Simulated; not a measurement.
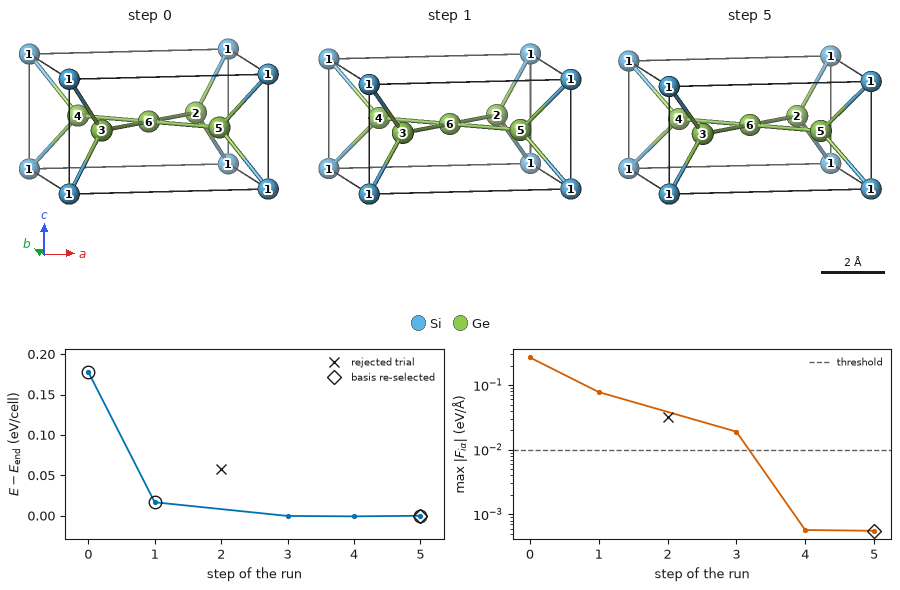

Frames of a relaxation of solid SiGe5 (a generated structure, set up in P4/mmm), marked on the history of the run. The picture is a ball-and-stick view of the cell of the calculation, seen slightly off an axis.

Computed with an electronic-structure code, DFT PBE, scalar-relativistic, plane waves, PAW.

The input:
```yaml
crystal:
  lattice:
    - [6.4474532311, 0.0, 0.0]
    - [0.0, 6.4474532311, 0.0]
    - [0.0, 0.0, 3.6783748759]
  atoms:
    - { symbol: Si, position: [0.0, 0.0, 0.0] }
    - { symbol: Ge, position: [0.7959036121, 0.7959036121, 0.5] }
    - { symbol: Ge, position: [0.2040963879, 0.2040963879, 0.5] }
    - { symbol: Ge, position: [0.2040963879, 0.7959036121, 0.5] }
    - { symbol: Ge, position: [0.7959036121, 0.2040963879, 0.5] }
    - { symbol: Ge, position: [0.5, 0.5, 0.5] }
basis:
  ecutwfc: 420
kpoints:
  mp_grid: { grid: [6, 6, 10] }
hamiltonian:
  xc: pbe
scf:
  occupations: { method: gaussian, width: 0.1 }
output:
  forces: true
  stress: true
  eigenvalues: true
relax:
  adjacent_minimum: "off"
  f_tol: 0.01
  max_steps: 80
  cell: { stress_tol: 0.05 }
```

Run as
```bash
dft run input.yaml --threads 1 --pin off --max-ram 2560MiB --backend cpu --events-out ev --progress --plain --runs-dir out
```

> Describe the path.

Over 3 accepted moves (5 points after the start) the energy falls by 0.178 eV per cell of the calculation. Largest force component: 0.27 eV/Å at the start, 0.00056 eV/Å at the end. The pressure goes from 0.47 to 0.02 GPa. The line search rejected the trial step at point 2 of the run, counted from 0. At 1 point the geometry stayed and the basis and grid were re-selected for the new cell (energy shift of 0.7 meV per cell of the calculation at most each time). The largest moves relative to the cell, 0.031 Å, are those of Ge2, Ge3, Ge4 and Ge5. Ge3 goes along [1 1 0]. Si stays in place. Cell: a = b 6.447 → 6.543 Å (+1.5 %), c 3.678 → 3.444 Å (−6.4 %). Volume −3.6 %. Some distances before and after: Ge2–Ge4 2.632 → 2.715 Å, Si1–Ge2 2.616 → 2.579 Å, Ge2–Ge6 2.698 → 2.707 Å. Bond angles that change, for instance: Si1–Ge3–Si1 89.3° → 83.8°, Si1–Ge3–Ge6 135.3° → 138.1°. The space group stays P4/mmm (No. 123). Energy changes below include the shifts from bases selected anew. From step 0 to 1: Ge atoms move most (0.04 Å), volume −2.0 %, energy −0.161 eV per cell of the calculation. From step 1 to 5: volume −1.6 %, energy −16.7 meV per cell of the calculation.

Run time: the PBE cell relaxation behind this (6 atoms in its input) took 3.2 min of wall time on one thread of Arm Neoverse V1, with a peak memory of 0.58 GiB. The host was shared, so the time is rough. The program was a development build.
